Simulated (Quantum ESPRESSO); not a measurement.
# HfPbS3 (invented, perovskite type): band edges, effective masses and transport, part 6 of 7

Wanted: the gap, valleys, effective masses and constant-relaxation-time transport of HfPbS3 (invented, perovskite type).

Quantum ESPRESSO 7.5; DFT PBE, scalar-relativistic, plane waves, SG15 norm-conserving pseudopotentials.

So far. Step 4 (Ground state): At this level the gap is 0.71 eV on the k-mesh of the self-consistent run, which can miss the band edges. Step 6 (Bands along a path): The path shows an indirect gap of 0.71 eV (valence top at R, conduction bottom at X). The least direct gap is 0.98 eV. The relaxed cell has a = 4.970 Å (conventional setting).

### 9. Effective masses

Central differences along 13 directions give the curvature at each extremum. Two step lengths are used, which the caption names.

Contents of bands.in:

```
&control
  verbosity = 'high'
   calculation = 'bands'
   prefix = 'x'
   outdir = './tmp'
   pseudo_dir = './pseudo'
/
&system
  nbnd = 40
   ibrav = 0
   nat = 5
   ntyp = 3
   ecutwfc = 60.0
   occupations = 'fixed'
/
&electrons
  diago_full_acc = .true.
  diago_thr_init = 1.0d-9
   conv_thr = 1.0d-12
   mixing_beta = 0.7
   electron_maxstep = 100
/
ATOMIC_SPECIES
 Pb    207.2000  Pb.upf
 Hf    178.4900  Hf.upf
 S      32.0600  S.upf
CELL_PARAMETERS angstrom
     4.970055794    0.000000000    0.000000000
     0.000000000    4.970055794    0.000000000
     0.000000000    0.000000000    4.970055794
ATOMIC_POSITIONS crystal
 Pb     0.000000000   0.000000000   0.000000000
 Hf     0.500000000   0.500000000   0.500000000
 S      0.500000000   0.500000000   0.000000000
 S      0.500000000   0.000000000   0.500000000
 S      0.000000000   0.500000000   0.500000000
K_POINTS crystal
 212
   0.000000000  0.000000000 -0.500000000 1
   0.031640358  0.000000000 -0.500000000 1
   0.000000000  0.031640358 -0.500000000 1
   0.000000000  0.000000000 -0.468359642 1
   0.022373112  0.022373112 -0.500000000 1
   0.022373112 -0.022373112 -0.500000000 1
   0.022373112  0.000000000 -0.477626888 1
   0.022373112  0.000000000 -0.522373112 1
      [... 204 more points cut here ...]
```

The run is started by

```console
$ OMP_NUM_THREADS=1 mpirun -n 4 pw.x -nk 4 -in bands.in > bands.out
```

The log of the run:

```text
[banner, memory and clock lines left out]
Program PWSCF v.7.5

     Atomic positions and unit cell read from directory:
     ./tmp/x.save/

     Message from routine setup:
     using ibrav=0 with symmetry is DISCOURAGED, use correct ibrav instead

     G-vector sticks info

     bravais-lattice index     =            0
     lattice parameter (alat)  =       9.3920  a.u.
     unit-cell volume          =     828.4769 (a.u.)^3
     number of atoms/cell      =            5
     number of atomic types    =            3
     number of electrons       =        58.00
     number of Kohn-Sham states=           40
     kinetic-energy cutoff     =      60.0000  Ry
     charge density cutoff     =     240.0000  Ry
     Exchange-correlation= PBE
                           (   1   4   3   4   0   0   0)

     celldm(1)=   9.392044  celldm(2)=   0.000000  celldm(3)=   0.000000
     celldm(4)=   0.000000  celldm(5)=   0.000000  celldm(6)=   0.000000

     crystal axes: (cart. coord. in units of alat)
               a(1) = (   1.000000   0.000000   0.000000 )
               a(2) = (   0.000000   1.000000   0.000000 )
               a(3) = (   0.000000   0.000000   1.000000 )

     reciprocal axes: (cart. coord. in units 2 pi/alat)
               b(1) = (  1.000000  0.000000  0.000000 )
               b(2) = (  0.000000  1.000000  0.000000 )
               b(3) = (  0.000000  0.000000  1.000000 )

     PseudoPot. # 1 for Pb read from file:
     ./pseudo/Pb.upf
     Pseudo is Norm-conserving, Zval = 14.0
     Using radial grid of  602 points,  8 beta functions with:
                l(1) =   0
                l(2) =   0
                l(3) =   1
                l(4) =   1
                l(5) =   2
                l(6) =   2
                l(7) =   3
                l(8) =   3

     PseudoPot. # 2 for Hf read from file:
     ./pseudo/Hf.upf
     Pseudo is Norm-conserving, Zval = 26.0
     Using radial grid of  602 points,  8 beta functions with:
                l(1) =   0
                l(2) =   0
                l(3) =   1
                l(4) =   1
                l(5) =   2
                l(6) =   2
                l(7) =   3
                l(8) =   3

     PseudoPot. # 3 for S  read from file:
     ./pseudo/S.upf
     Pseudo is Norm-conserving, Zval =  6.0
     Using radial grid of  602 points,  4 beta functions with:
                l(1) =   0
                l(2) =   0
                l(3) =   1
                l(4) =   1

     atomic species   valence    mass     pseudopotential
     Pb               14.00   207.20000     Pb( 1.00)
     Hf               26.00   178.49000     Hf( 1.00)
     S                 6.00    32.06000     S ( 1.00)

     48 Sym. Ops., with inversion, found

   Cartesian axes

     site n.     atom                  positions (alat units)
         1        Pb     tau(   1) = (   0.0000000   0.0000000   0.0000000  )
         2        Hf     tau(   2) = (   0.5000000   0.5000000   0.5000000  )
         3        S      tau(   3) = (   0.5000000   0.5000000   0.0000000  )
         4        S      tau(   4) = (   0.5000000   0.0000000   0.5000000  )
         5        S      tau(   5) = (   0.0000000   0.5000000   0.5000000  )

   Crystallographic axes

     site n.     atom                  positions (cryst. coord.)
         1        Pb     tau(   1) = (  0.0000000  0.0000000  0.0000000  )
         2        Hf     tau(   2) = (  0.5000000  0.5000000  0.5000000  )
         3        S      tau(   3) = (  0.5000000  0.5000000  0.0000000  )
         4        S      tau(   4) = (  0.5000000  0.0000000  0.5000000  )
         5        S      tau(   5) = (  0.0000000  0.5000000  0.5000000  )

     number of k points=   212
                       cart. coord. in units 2pi/alat
        k(    1) = (   0.0000000   0.0000000  -0.5000000), wk =   0.0094340
        k(    2) = (   0.0316404   0.0000000  -0.5000000), wk =   0.0094340
        k(    3) = (   0.0000000   0.0316404  -0.5000000), wk =   0.0094340
        k(    4) = (   0.0000000   0.0000000  -0.4683596), wk =   0.0094340
        k(    5) = (   0.0223731   0.0223731  -0.5000000), wk =   0.0094340
        k(    6) = (   0.0223731  -0.0223731  -0.5000000), wk =   0.0094340
        [...]

                       cryst. coord.
        k(    1) = (   0.0000000   0.0000000  -0.5000000), wk =   0.0094340
        k(    2) = (   0.0316404   0.0000000  -0.5000000), wk =   0.0094340
        k(    3) = (   0.0000000   0.0316404  -0.5000000), wk =   0.0094340
        k(    4) = (   0.0000000   0.0000000  -0.4683596), wk =   0.0094340
        k(    5) = (   0.0223731   0.0223731  -0.5000000), wk =   0.0094340
        k(    6) = (   0.0223731  -0.0223731  -0.5000000), wk =   0.0094340
        [...]

     Dense  grid:    52035 G-vectors     FFT dimensions: (  48,  48,  48)

     Dynamical RAM for                 wfc:       3.97 MB

     Dynamical RAM for     wfc (w. buffer):       3.97 MB

     Dynamical RAM for           str. fact:       2.38 MB

     Dynamical RAM for           local pot:       0.00 MB

     Dynamical RAM for          nlocal pot:       8.73 MB

     Dynamical RAM for                qrad:       8.96 MB

     Dynamical RAM for          rho,v,vnew:       4.91 MB

     Dynamical RAM for           G-vectors:       3.37 MB

     Dynamical RAM for          h,s,v(r/c):       0.29 MB

     Dynamical RAM for          <psi|beta>:       0.05 MB

     Dynamical RAM for                 psi:       7.94 MB

     Dynamical RAM for                hpsi:       7.94 MB

     Dynamical RAM for      wfcinit/wfcrot:       7.97 MB

     The potential is recalculated from file :
     ./tmp/x.save/charge-density

     Starting wfcs are random

     Band Structure Calculation
     Davidson diagonalization with overlap

     Computing kpt #:     1  of    53 on this pool

     Computing kpt #:     2  of    53 on this pool

     Computing kpt #:     3  of    53 on this pool

     Computing kpt #:     4  of    53 on this pool

     Computing kpt #:     5  of    53 on this pool

     Computing kpt #:     6  of    53 on this pool

     Computing kpt #:     7  of    53 on this pool

     Computing kpt #:     8  of    53 on this pool

     Computing kpt #:     9  of    53 on this pool

     Computing kpt #:    10  of    53 on this pool

     Computing kpt #:    11  of    53 on this pool

     Computing kpt #:    12  of    53 on this pool

     Computing kpt #:    13  of    53 on this pool

     Computing kpt #:    14  of    53 on this pool

     Computing kpt #:    15  of    53 on this pool

     Computing kpt #:    16  of    53 on this pool

[...]
Computing kpt #:    46  of    53 on this pool

     Computing kpt #:    47  of    53 on this pool

     Computing kpt #:    48  of    53 on this pool

     Computing kpt #:    49  of    53 on this pool

     Computing kpt #:    50  of    53 on this pool

     Computing kpt #:    51  of    53 on this pool

     Computing kpt #:    52  of    53 on this pool

     Computing kpt #:    53  of    53 on this pool

     ethr =  1.00E-09,  avg # of iterations = 63.2

     End of band structure calculation

          k = 0.0000 0.0000-0.5000 (  6480 PWs)   bands (ev):

   -52.5932 -21.2620 -21.2505 -21.2505  -7.9531  -7.9480  -7.9454  -7.9454
    -7.9428  -2.8873  -2.5715  -2.4952  -2.4476  -2.4464  -2.4464  -2.4283
    -2.4283  -1.9642  -1.8849   1.5664   5.2304   6.8227   6.8227   6.8291
     6.8291   8.1303   8.3597   9.0038   9.0038  10.4574  10.6328  11.9705
    11.9705  13.1229  13.1229  13.2005  14.0377  17.4975  17.6767  18.1580

          k = 0.0316 0.0000-0.5000 (  6492 PWs)   bands (ev):

   -52.5933 -21.2620 -21.2506 -21.2505  -7.9531  -7.9480  -7.9455  -7.9454
    -7.9428  -2.8837  -2.5713  -2.4952  -2.4476  -2.4464  -2.4464  -2.4285
    -2.4283  -1.9626  -1.8838   1.5634   5.2286   6.8102   6.8124   6.8258
     6.8307   8.1503   8.3514   8.9690   8.9782  10.4820  10.6668  11.9564
    11.9777  13.1229  13.1244  13.2237  14.0651  17.5053  17.7021  18.1400

          k = 0.0000 0.0316-0.5000 (  6492 PWs)   bands (ev):

   -52.5933 -21.2620 -21.2506 -21.2505  -7.9531  -7.9480  -7.9455  -7.9454
    -7.9428  -2.8837  -2.5713  -2.4952  -2.4476  -2.4464  -2.4464  -2.4285
    -2.4283  -1.9626  -1.8838   1.5634   5.2286   6.8102   6.8124   6.8258
     6.8307   8.1503   8.3514   8.9690   8.9782  10.4820  10.6668  11.9564
    11.9777  13.1229  13.1244  13.2237  14.0651  17.5053  17.7021  18.1400

          k = 0.0000 0.0000-0.4684 (  6500 PWs)   bands (ev):

   -52.5933 -21.2618 -21.2505 -21.2505  -7.9531  -7.9481  -7.9454  -7.9454
    -7.9428  -2.8953  -2.5680  -2.4952  -2.4476  -2.4464  -2.4464  -2.4283
    -2.4283  -1.9643  -1.8848   1.5677   5.2459   6.7315   6.7315   6.9265
     6.9265   8.1339   8.3461   9.0012   9.0012  10.4833  10.6321  11.9796
    11.9796  13.0965  13.0965  13.2000  14.0364  17.4562  17.6836  17.8593

     [... levels at further points cut ...]
          k =-0.4635-0.5365-0.5365 (  6545 PWs)   bands (ev):

   -52.5932 -21.2612 -21.2612 -21.2612  -7.9502  -7.9502  -7.9502  -7.9436
    -7.9436  -2.5495  -2.5466  -2.5466  -2.4957  -2.4455  -2.4455  -2.4455
    -1.7068  -1.6852  -1.6852   1.5710   3.9594   5.2116   5.2116   5.2545
     5.8873   5.8873   9.7110   9.7110   9.7257  12.1351  12.2210  12.2210
    14.7641  14.7852  14.7852  15.9579  15.9579  15.9866  18.0357  18.7345

     XML data file, pseudopotentials, collected wavefunctions
```

It took 4.5 min on 4 MPI ranks of Intel Xeon Platinum 8259CL at 2.50GHz (Skylake/Cascade Lake), shared host; peak memory 0.09 GiB.

Numbers from this step:

```
gap                             : 0.7113 eV
least direct gap at the extrema : 1.429 eV
```

Principal masses from central differences at 0.008 and 0.03 1/Å; none where several bands meet, where no mass tensor could be fitted or where the gap at the point is too small for a parabola; 0.04 and 0.08 1/Å away from Γ, extrapolated to zero step, since the plane-wave count jumps with k. Band extrema:

```
      band     point      k1      k2      k3  valleys in the zone  degeneracy  E - E_VBM (eV)  direct gap there (eV)  m1 (m_e)  m2 (m_e)  m3 (m_e)  DOS mass of one valley (m_e)  conductivity mass (m_e)  non-parabolicity (1/eV)
conduction         X       0       0     0.5                    3           1          0.7113                  1.454     0.232      0.25      0.25                         0.244                    0.244                        -
conduction         Γ       0       0       0                    1           3           0.813                  1.633         -         -         -                             -                        -                        -
conduction  Γ-R 0.51  0.2537  0.2537  0.2526                    8           1          0.7673                  1.429     0.231     0.301     0.305                         0.277                    0.274                        -
   valence         R     0.5     0.5     0.5                    1           3               0                  2.497         -         -         -                             -                        -                        -
```

Cartesian directions of the cell. Directional masses, by row:

```
      band     point  branch from the edge  offset from the edge (eV)  m along 100 (m_e)  m along 010 (m_e)  m along 001 (m_e)  m along 110 (m_e)  m along 101 (m_e)  m along 011 (m_e)  m along 111 (m_e)
conduction         X                     1                          0              0.245              0.245              0.234              0.257              0.239              0.239              0.244
conduction         Γ                     1                          0               6.77               6.77               6.77              0.359              0.359              0.359              0.276
conduction         Γ                     2                          0              0.168              0.168              0.168                0.3                0.3                0.3              0.243
conduction         Γ                     3                          0              0.168              0.168              0.168              0.172              0.172              0.172              0.243
conduction  Γ-R 0.51                     1                          0              0.274              0.274              0.274               0.25              0.251              0.251              0.231
   valence         R                     1                          0                  -                  -                  -               1.58               1.58               1.58               1.19
   valence         R                     2                          0              0.534              0.534              0.534              0.803              0.803              0.803              0.688
   valence         R                     3                          0              0.534              0.534              0.534              0.534              0.534              0.534              0.688
```

The band alignment (eV, zero at the valence-band maximum):

```
                     energy (eV)
       conduction X         0.71
       conduction Γ         0.81
       conduction Γ         0.81
       conduction Γ         0.81
conduction Γ-R 0.51         0.77
          valence R         0.00
          valence R         0.00
          valence R         0.00
```

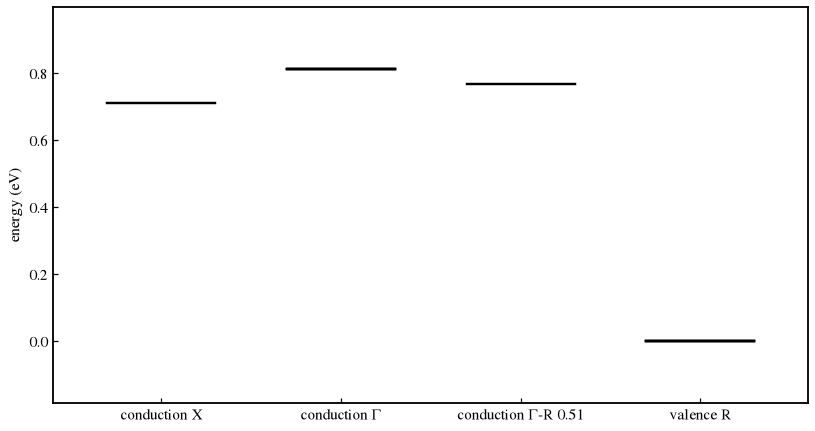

Band alignment.

The refined gap is 0.711 eV, within a few meV of the value on the ground-state mesh. The valence top is threefold here, which spin–orbit coupling would split.

[end of part 6 of 7]

[Launcher and loader lines and one remark on files are left out of these logs.]

[Logs are printed without paths, hosts, clocks, repeated set-up lines and the standing remarks that a program may print on its own settings, such as how far it seeks lower states.]

[Hosts, paths, dates, database ids (printed as entryN), source tags and the programs' standing remarks are cut or masked in the printed files.]
